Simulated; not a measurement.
**Nudged elastic band, with input and output: GaNH₅SClO**

GaNH₅SClO, computed with RKS PBE0/def2-SVP.

It belongs to a series of runs on one base structure; here: band between the two ends. Figures and captions count atoms from 1; the log counts them from 0 in places.

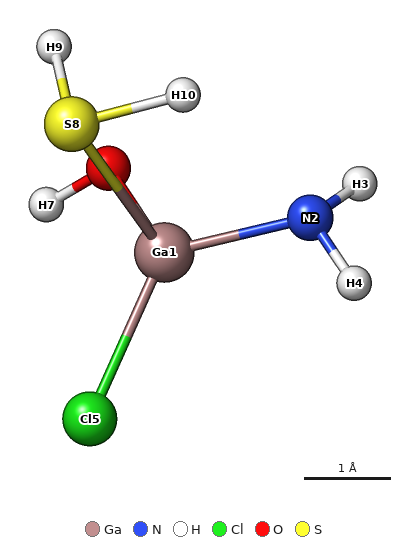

The structure as given in the input (ball-and-stick view, seen at a tilt; atoms are numbered from 1 in the order of the input). Sticks mark near contacts.

**Summary**

- outcome: converged
- highest image above the start: 0.024 eV
- highest image above the end: 1.451 eV
- hardware: 4 threads of Intel Xeon (Sapphire Rapids), 32 GiB of memory available, shared host
- wall time: 3.2 min (CPU time 12 min)
- peak memory: 0.38 GiB

**Notes**

Whether the highest image is a saddle point, and of what order, was not checked.

**Input file**
```yaml
crystal:
  periodic: [false, false, false]
  atoms:
    - { symbol: Ga, position_ang: [-0.017632, -0.207105, 0.40113] }
    - { symbol: "N", position_ang: [0.032194, 0.021823, 2.231364] }
    - { symbol: H, position_ang: [-0.848028, 0.348645, 2.623911] }
    - { symbol: H, position_ang: [0.773597, 0.62708, 2.574688] }
    - { symbol: Cl, position_ang: [1.494274, 0.660208, -0.890138] }
    - { symbol: O, position_ang: [-1.621882, -0.597193, -0.308662] }
    - { symbol: H, position_ang: [-1.678681, -0.398108, -1.248443] }
    - { symbol: S, position_ang: [0.733156, -2.738691, 0.58888] }
    - { symbol: H, position_ang: [-0.568537, -3.039323, 0.372756] }
    - { symbol: H, position_ang: [0.521841, -2.450934, 1.897415] }
basis:
  gaussian: { orbitals: def2-SVP }
hamiltonian:
  xc: pbe0
neb:
  order_check: false
  images: 7
  f_tol: 0.03
  max_iterations: 60
  final_atoms:
    - { symbol: Ga, position_ang: [0.13377602, -0.77277642, 0.13311015] }
    - { symbol: "N", position_ang: [0.09088136, -0.27916138, 2.14807701] }
    - { symbol: H, position_ang: [-0.86065476, 0.03445412, 2.35003116] }
    - { symbol: H, position_ang: [0.73824187, 0.48941426, 2.32803304] }
    - { symbol: Cl, position_ang: [1.63385266, 0.67310877, -0.53389028] }
    - { symbol: O, position_ang: [-1.6037998, -0.32148913, -0.06676827] }
    - { symbol: H, position_ang: [-1.89908874, -0.27594918, -0.98091398] }
    - { symbol: S, position_ang: [0.76420853, -2.90565736, -0.01396445] }
    - { symbol: H, position_ang: [-0.50398582, -3.35423571, 0.12051049] }
    - { symbol: H, position_ang: [0.32687066, -1.06130597, 2.75867611] }
  initial_path:
    images:
      - { positions_ang: [[-0.017632, -0.207105, 0.40113], [0.032194, 0.021823, 2.231364], [-0.848028, 0.348645, 2.623911], [0.773597, 0.62708, 2.574688], [1.494274, 0.660208, -0.890138], [-1.621882, -0.597193, -0.308662], [-1.678681, -0.398108, -1.248443], [0.733156, -2.738691, 0.58888], [-0.568537, -3.039323, 0.372756], [0.521841, -2.450934, 1.897415]] }
      - { positions_ang: [[-0.02323215, -0.14769486, 0.30709348], [0.02216553, 0.00523807, 2.24940351], [-0.85274526, 0.17016173, 2.67678383], [0.79669448, 0.53065048, 2.63875653], [1.59133333, 0.52989902, -0.9474181], [-1.61680011, -0.44719323, -0.44387057], [-1.77827783, -0.51571273, -1.10204762], [0.69940415, -2.64189083, 0.62877214], [-0.48983049, -3.09764448, 0.31137381], [0.47159036, -2.15941117, 1.92405398]] }
      - { positions_ang: [[-0.0288323, -0.08828472, 0.21305696], [0.01213706, -0.01134686, 2.26744302], [-0.85746253, -0.00832153, 2.72965665], [0.81979196, 0.43422096, 2.70282506], [1.68839266, 0.39959004, -1.00469819], [-1.61171822, -0.29719346, -0.57907913], [-1.87787466, -0.63331747, -0.95565223], [0.6656523, -2.54509066, 0.66866429], [-0.41112398, -3.15596597, 0.24999161], [0.42133971, -1.86788835, 1.95069296]] }
      - { positions_ang: [[-0.03443245, -0.02887458, 0.11902044], [0.0021086, -0.02793179, 2.28548253], [-0.86217979, -0.1868048, 2.78252948], [0.84288943, 0.33779143, 2.76689358], [1.78545199, 0.26928106, -1.06197829], [-1.60663633, -0.14719368, -0.7142877], [-1.97747149, -0.7509222, -0.80925685], [0.63190045, -2.44829049, 0.70855643], [-0.33241747, -3.21428745, 0.18860942], [0.37108907, -1.57636552, 1.97733195]] }
      - { positions_ang: [[-0.0400326, 0.03053557, 0.02498392], [-0.00791987, -0.04451671, 2.30352204], [-0.86689706, -0.36528807, 2.83540231], [0.86598691, 0.24136191, 2.83096211], [1.88251132, 0.13897209, -1.11925839], [-1.60155444, 0.00280609, -0.84949627], [-2.07706832, -0.86852693, -0.66286146], [0.5981486, -2.35149032, 0.74844858], [-0.25371097, -3.27260893, 0.12722723], [0.32083842, -1.28484269, 2.00397093]] }
      - { positions_ang: [[0.00341956, -0.17029243, 0.05201548], [0.01678044, -0.10317788, 2.26466078], [-0.86533648, -0.26535252, 2.71405952], [0.83405065, 0.303375, 2.70522984], [1.82034665, 0.27250626, -0.97291636], [-1.60211578, -0.07826771, -0.65381427], [-2.03257342, -0.72038249, -0.74237459], [0.63966358, -2.49003208, 0.55784532], [-0.31627968, -3.29301562, 0.12554804], [0.32234648, -1.22895851, 2.19264722]] }
      - { positions_ang: [[0.04687171, -0.37112043, 0.07904704], [0.04148074, -0.16183905, 2.22579952], [-0.86377591, -0.16541698, 2.59271674], [0.80211439, 0.36538809, 2.57949758], [1.75818199, 0.40604043, -0.82657433], [-1.60267712, -0.15934152, -0.45813227], [-1.98807853, -0.57223806, -0.82188772], [0.68117856, -2.62857384, 0.36724206], [-0.37884839, -3.31342232, 0.12386886], [0.32385454, -1.17307433, 2.38132352]] }
      - { positions_ang: [[0.09032387, -0.57194842, 0.1060786], [0.06618105, -0.22050022, 2.18693827], [-0.86221533, -0.06548143, 2.47137395], [0.77017813, 0.42740117, 2.45376531], [1.69601733, 0.5395746, -0.6802323], [-1.60323846, -0.24041532, -0.26245027], [-1.94358363, -0.42409362, -0.90140085], [0.72269355, -2.7671156, 0.17663881], [-0.4414171, -3.33382901, 0.12218968], [0.3253626, -1.11719015, 2.56999982]] }
      - { positions_ang: [[0.13377602, -0.77277642, 0.13311015], [0.09088136, -0.27916138, 2.14807701], [-0.86065476, 0.03445412, 2.35003116], [0.73824187, 0.48941426, 2.32803304], [1.63385266, 0.67310877, -0.53389028], [-1.6037998, -0.32148913, -0.06676827], [-1.89908874, -0.27594918, -0.98091398], [0.76420853, -2.90565736, -0.01396445], [-0.50398582, -3.35423571, 0.12051049], [0.32687066, -1.06130597, 2.75867611]] }
```

Run as:
```bash
dft run input.yaml --threads 4 --pin off --max-ram 5120MiB --backend cpu --events-out ev --progress --plain --runs-dir out
```

**Output**
```
Engine: dft, x86_64-unknown-linux-gnu
Functional definition: PBE0
  parameter a = 0.25
  parameter kappa = 0.804
  parameter beta = 0.06672455060314922
  exchange = (1 - a)*pbe_x(kappa = kappa, mu = beta*pi^2/3) + a*exact_x
  correlation = pbe_c(beta = beta)
1246 factors; integrals over basis functions are off by at most 2.7e-4 eV
mean field evaluation 1: about -79312.1861 eV, gradient 7.4e1 eV
mean field evaluation 2: about -79288.4939 eV, gradient 1.3e2 eV
mean field evaluation 4: about -79322.1910 eV, gradient 7.4e0 eV
mean field evaluation 8: about -79322.3161 eV, gradient 3.1e-1 eV
mean field evaluation 16: about -79322.3163 eV, gradient 1.6e-5 eV
mean field -79322.31628339 eV, -2915.0413568174 hartree, gradient 1.6e-5 eV, S^2 0.000000; 0 other end points of the search recorded, 0 dependent functions left out
the calculation of the forces begins
reference -79322.31631274 eV, -2915.0413578961 hartree; 42, 42 occupied and 79, 79 virtual orbitals, 1246 factors
1247 factors; integrals over basis functions are off by at most 1.1e-3 eV
mean field evaluation 32: about -79323.7437 eV, gradient 1.2e-5 eV
mean field -79323.74373570 eV, -2915.0938147223 hartree, gradient 1.2e-5 eV, S^2 0.000000; 0 other end points of the search recorded, 0 dependent functions left out
[... from here on the field's lines of each further geometry are left out, up to the last ...]
NEB iter   1: max|band force component| = 6.965e1 eV/Å  barrier→ = 13.0792 eV  barrier← = 14.5067 eV  Δτ_max = 0.2000 Å  (250 SCF iters)
NEB iter   2: max|band force component| = 2.640e0 eV/Å  barrier→ = 0.4818 eV  barrier← = 1.9093 eV  Δτ_max = 0.2000 Å  (239 SCF iters)
NEB iter   3: max|band force component| = 2.424e0 eV/Å  barrier→ = 0.2732 eV  barrier← = 1.7006 eV  Δτ_max = 0.2000 Å  (215 SCF iters)
NEB iter   4: max|band force component| = 1.496e0 eV/Å  barrier→ = 0.1762 eV  barrier← = 1.6037 eV  Δτ_max = 0.1967 Å  (214 SCF iters)
NEB iter   5: max|band force component| = 1.126e1 eV/Å  barrier→ = 1.0580 eV  barrier← = 2.4855 eV  Δτ_max = 0.1003 Å  (208 SCF iters)
NEB iter   6: max|band force component| = 1.467e0 eV/Å  barrier→ = 0.0849 eV  barrier← = 1.5124 eV  Δτ_max = 0.1951 Å  (206 SCF iters)
NEB iter   7: max|band force component| = 1.215e0 eV/Å  barrier→ = 0.0986 eV  barrier← = 1.5260 eV  Δτ_max = 0.1948 Å  (205 SCF iters)
NEB iter   8: max|band force component| = 1.173e0 eV/Å  barrier→ = 0.0838 eV  barrier← = 1.5113 eV  Δτ_max = 0.1031 Å  (206 SCF iters)
NEB iter   9: max|band force component| = 4.960e-1 eV/Å  barrier→ = 0.0350 eV  barrier← = 1.4624 eV  CI = image 2  Δτ_max = 0.1475 Å  (203 SCF iters)
NEB iter  10: max|band force component| = 2.950e-1 eV/Å  barrier→ = 0.0256 eV  barrier← = 1.4531 eV  CI = image 2  Δτ_max = 0.1478 Å  (208 SCF iters)
NEB iter  11: max|band force component| = 1.015e0 eV/Å  barrier→ = 0.0451 eV  barrier← = 1.4726 eV  CI = image 2  Δτ_max = 0.0725 Å  (198 SCF iters)
NEB iter  12: max|band force component| = 3.681e-1 eV/Å  barrier→ = 0.0262 eV  barrier← = 1.4536 eV  CI = image 2  Δτ_max = 0.0479 Å  (203 SCF iters)
NEB iter  13: max|band force component| = 1.204e-1 eV/Å  barrier→ = 0.0257 eV  barrier← = 1.4532 eV  CI = image 2  Δτ_max = 0.0380 Å  (202 SCF iters)
NEB iter  14: max|band force component| = 7.202e-2 eV/Å  barrier→ = 0.0240 eV  barrier← = 1.4514 eV  CI = image 2  Δτ_max = 0.0039 Å  (193 SCF iters)
NEB iter  15: max|band force component| = 3.655e-2 eV/Å  barrier→ = 0.0238 eV  barrier← = 1.4512 eV  CI = image 2  Δτ_max = 0.0056 Å  (161 SCF iters)
the calculation of the forces begins
reference -79323.73183487 eV, -2915.0933773749 hartree; 42, 42 occupied and 79, 79 virtual orbitals, 1246 factors
1246 factors; integrals over basis functions are off by at most 7.6e-4 eV
mean field evaluation 992: about -79322.2925 eV, gradient 3.3e-2 eV
mean field -79322.29252620 eV, -2915.0404837569 hartree, gradient 8.6e-6 eV, S^2 0.000000; 1 other end points of the search recorded, 0 dependent functions left out
the calculation of the forces begins
reference -79322.29255485 eV, -2915.0404848097 hartree; 42, 42 occupied and 79, 79 virtual orbitals, 1246 factors
NEB iter  16: max|band force component| = 1.322e-2 eV/Å  barrier→ = 0.0238 eV  barrier← = 1.4512 eV  CI = image 2  Δτ_max = 0.0000 Å  (367 SCF iters)
```

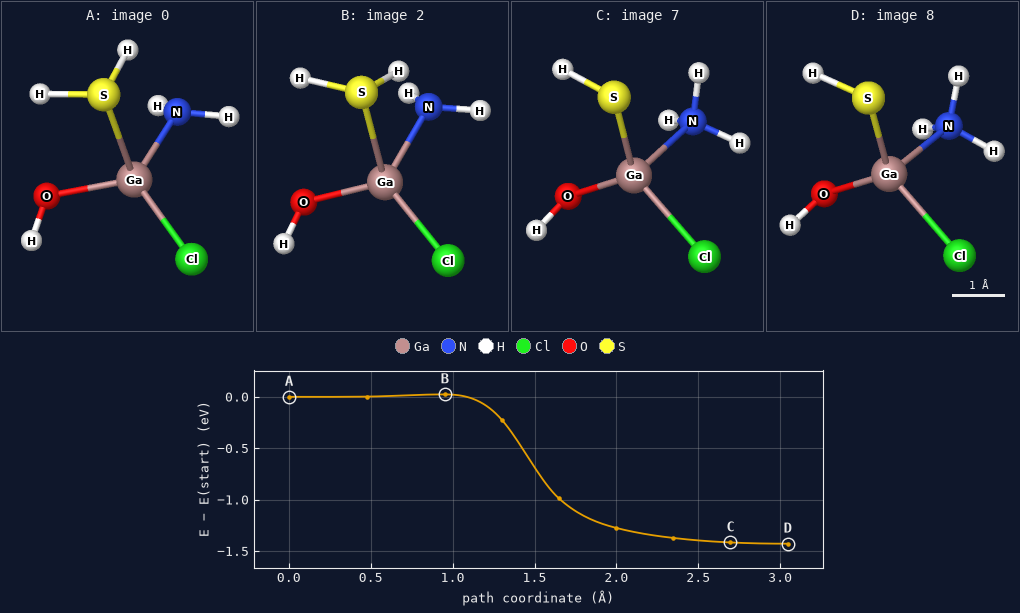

Images of the last band (counted from 0; ball-and-stick, seen at a tilt) above the energy along the path; the line is a cubic interpolation that uses the forces. The highest image is number 2, 0.024 eV above the start and 1.451 eV above the end (the climbing image); the end lies 1.427 eV below the start. The path is 3.05 Å long. The band converged in 16 iterations.

```
Total energy: -79322.29255485 eV, -2915.0404848097 hartree
Atom 0 at    -0.020459    -0.285298     0.260261 Å, force     0.002260     0.001305     0.005401 eV/Å
Atom 1 at     0.077254    -0.215385     2.153059 Å, force    -0.005473    -0.003279     0.001184 eV/Å
Atom 2 at    -0.807026    -0.006348     2.616013 Å, force    -0.000094    -0.000394    -0.001904 eV/Å
Atom 3 at     0.786758     0.404420     2.541879 Å, force     0.003645    -0.000436    -0.003404 eV/Å
Atom 4 at     1.533527     0.692222    -0.880962 Å, force     0.002166     0.001433    -0.001017 eV/Å
Atom 5 at    -1.690477    -0.407969    -0.365414 Å, force     0.003249    -0.000537    -0.006018 eV/Å
Atom 6 at    -1.757583    -0.330253    -1.322324 Å, force    -0.003864    -0.000845     0.005098 eV/Å
Atom 7 at     0.730721    -2.690225     0.696132 Å, force     0.002211     0.002204    -0.002480 eV/Å
Atom 8 at    -0.555079    -3.108253     0.698793 Å, force    -0.001711    -0.000937     0.002366 eV/Å
Atom 9 at     0.522666    -1.826510     1.845463 Å, force    -0.002389     0.001487     0.000774 eV/Å
Dipole moment:    -0.224980    -0.182434     0.380763 e Å
this run last wrote the band of iteration 16 to [file]
```

**The last band as extended XYZ (Å, eV, eV/Å)**
```
10
Properties=species:S:1:pos:R:3:forces:R:3 image=0 energy=-79322.31628
Ga   -0.0176   -0.2071    0.4011   -0.0241  -0.0065  -0.0287
N     0.0322    0.0218    2.2314    0.0021  -0.0094   0.0000
H    -0.8480    0.3486    2.6239   -0.0054  -0.0003   0.0018
H     0.7736    0.6271    2.5747    0.0054   0.0042   0.0018
Cl    1.4943    0.6602   -0.8901   -0.0004   0.0014   0.0064
O    -1.6219   -0.5972   -0.3087    0.0279   0.0137   0.0123
H    -1.6787   -0.3981   -1.2484   -0.0089  -0.0028  -0.0043
S     0.7332   -2.7387    0.5889   -0.0185  -0.0034   0.0020
H    -0.5685   -3.0393    0.3728    0.0168   0.0060   0.0005
H     0.5218   -2.4509    1.8974    0.0051  -0.0030   0.0082
10
Properties=species:S:1:pos:R:3:forces:R:3 image=1 energy=-79322.31402
Ga   -0.0352   -0.2142    0.3423   -0.0002   0.0056   0.0060
N     0.0460   -0.0907    2.1948   -0.0013   0.0014   0.0011
H    -0.8388    0.1675    2.6278   -0.0008   0.0074   0.0008
H     0.7648    0.5320    2.5569   -0.0005   0.0069  -0.0015
Cl    1.5272    0.6640   -0.8729    0.0001  -0.0009  -0.0005
O    -1.6657   -0.4681   -0.3514   -0.0005  -0.0041   0.0034
H    -1.7049   -0.3538   -1.3059    0.0024  -0.0015  -0.0021
S     0.7203   -2.7389    0.6166   -0.0024   0.0031   0.0023
H    -0.5795   -3.1092    0.5808   -0.0007  -0.0003  -0.0043
H     0.5860   -2.1623    1.8539    0.0041  -0.0175  -0.0052
10
Properties=species:S:1:pos:R:3:forces:R:3 image=2 energy=-79322.29253
Ga   -0.0205   -0.2853    0.2603    0.0023   0.0013   0.0054
N     0.0773   -0.2154    2.1531   -0.0055  -0.0033   0.0012
H    -0.8070   -0.0063    2.6160   -0.0001  -0.0004  -0.0019
H     0.7868    0.4044    2.5419    0.0036  -0.0004  -0.0034
Cl    1.5335    0.6922   -0.8810    0.0022   0.0014  -0.0010
O    -1.6905   -0.4080   -0.3654    0.0032  -0.0005  -0.0060
H    -1.7576   -0.3303   -1.3223   -0.0039  -0.0008   0.0051
S     0.7307   -2.6902    0.6961    0.0022   0.0022  -0.0025
H    -0.5551   -3.1083    0.6988   -0.0017  -0.0009   0.0024
H     0.5227   -1.8265    1.8455   -0.0024   0.0015   0.0008
10
Properties=species:S:1:pos:R:3:forces:R:3 image=3 energy=-79322.53968
Ga    0.0062   -0.3911    0.1925    0.1468  -0.5651  -0.3579
N     0.1074   -0.2980    2.1463    0.1362  -0.4933  -0.0204
H    -0.7805   -0.0619    2.6039    0.1129  -0.3602  -0.0473
H     0.8075    0.3484    2.5250    0.0756  -0.3329  -0.0503
Cl    1.5362    0.6928   -0.8812    0.0028   0.0823   0.0549
O    -1.6951   -0.3871   -0.3589   -0.0201   0.1149   0.0299
H    -1.7697   -0.3332   -1.3175   -0.0525   0.0088   0.0222
S     0.7190   -2.6769    0.6683   -0.0279   0.0978  -0.1975
H    -0.5628   -3.1072    0.7066    0.0045  -0.0025  -0.0228
H     0.4521   -1.5595    1.9578   -0.3783   1.4501   0.5890
10
Properties=species:S:1:pos:R:3:forces:R:3 image=4 energy=-79323.30405
Ga    0.0408   -0.5198    0.1175    0.1485  -0.5837  -0.3423
N     0.1059   -0.3093    2.1377    0.0104  -0.0690  -0.0525
H    -0.7841   -0.1096    2.5975    0.0159  -0.2284  -0.0013
H     0.8194    0.3113    2.5226    0.0881  -0.1703  -0.0222
Cl    1.5451    0.7001   -0.8546   -0.0076   0.0596   0.0917
O    -1.6819   -0.3616   -0.3577    0.0337   0.1108   0.0410
H    -1.7765   -0.3285   -1.3161   -0.0831   0.0223   0.0475
S     0.7207   -2.7041    0.5647    0.0139  -0.1126  -0.5043
H    -0.5637   -3.1093    0.6960    0.0103  -0.0191  -0.0517
H     0.3944   -1.3429    2.1355   -0.2302   0.9904   0.7941
10
Properties=species:S:1:pos:R:3:forces:R:3 image=5 energy=-79323.59026
Ga    0.0678   -0.6234    0.0763    0.0355  -0.1311  -0.0533
N     0.1001   -0.3012    2.1287   -0.0097   0.0272  -0.0147
H    -0.7976   -0.1016    2.5709   -0.0201   0.0342  -0.0444
H     0.8060    0.3437    2.4847   -0.0184   0.0552  -0.0564
Cl    1.5413    0.7200   -0.7908    0.0109  -0.0067   0.0682
O    -1.6646   -0.3367   -0.3128    0.0353   0.0240   0.0295
H    -1.8212   -0.2995   -1.2628   -0.0452   0.0187   0.0640
S     0.7359   -2.7675    0.3751    0.0069  -0.0865  -0.2039
H    -0.5388   -3.1439    0.6306    0.0175  -0.0423  -0.0527
H     0.3915   -1.2636    2.3430   -0.0127   0.1074   0.2638
10
Properties=species:S:1:pos:R:3:forces:R:3 image=6 energy=-79323.68789
Ga    0.0893   -0.6822    0.0807    0.0120  -0.0324  -0.0014
N     0.0957   -0.3091    2.1277   -0.0028   0.0056  -0.0035
H    -0.8244   -0.0676    2.4984   -0.0132   0.0315  -0.0433
H     0.7708    0.3989    2.4185   -0.0156   0.0388  -0.0426
Cl    1.5618    0.7237   -0.6967    0.0135  -0.0163   0.0417
O    -1.6461   -0.3202   -0.2375    0.0139   0.0043   0.0307
H    -1.8568   -0.2656   -1.1755   -0.0169   0.0077   0.0487
S     0.7502   -2.8239    0.2058    0.0016  -0.0362  -0.0763
H    -0.5080   -3.2157    0.5127    0.0107  -0.0399  -0.0464
H     0.3877   -1.2120    2.5088   -0.0033   0.0370   0.0926
10
Properties=species:S:1:pos:R:3:forces:R:3 image=7 energy=-79323.73181
Ga    0.1120   -0.7298    0.1011    0.0051  -0.0123   0.0043
N     0.0925   -0.3041    2.1333    0.0001   0.0039  -0.0005
H    -0.8489   -0.0278    2.4173   -0.0047   0.0135  -0.0193
H     0.7437    0.4475    2.3629   -0.0058   0.0149  -0.0148
Cl    1.5964    0.7047   -0.6091    0.0076  -0.0086   0.0145
O    -1.6250   -0.3135   -0.1485    0.0053  -0.0011   0.0183
H    -1.8841   -0.2408   -1.0724   -0.0070   0.0004   0.0210
S     0.7600   -2.8688    0.0716    0.0015  -0.0115  -0.0236
H    -0.4938   -3.2968    0.3428    0.0021  -0.0181  -0.0301
H     0.3674   -1.1443    2.6439   -0.0042   0.0189   0.0301
10
Properties=species:S:1:pos:R:3:forces:R:3 image=8 energy=-79323.74374
Ga    0.1338   -0.7728    0.1331    0.0156   0.0290   0.0200
N     0.0909   -0.2792    2.1481    0.0060  -0.0070   0.0089
H    -0.8607    0.0345    2.3500    0.0013   0.0021  -0.0053
H     0.7382    0.4894    2.3280   -0.0018   0.0020  -0.0001
Cl    1.6339    0.6731   -0.5339   -0.0099  -0.0088  -0.0022
O    -1.6038   -0.3215   -0.0668    0.0163  -0.0156  -0.0230
H    -1.8991   -0.2759   -0.9809   -0.0262   0.0107  -0.0016
S     0.7642   -2.9057   -0.0140   -0.0025  -0.0100  -0.0014
H    -0.5040   -3.3542    0.1205    0.0009   0.0002   0.0002
H     0.3269   -1.0613    2.7587    0.0003  -0.0026   0.0046
```
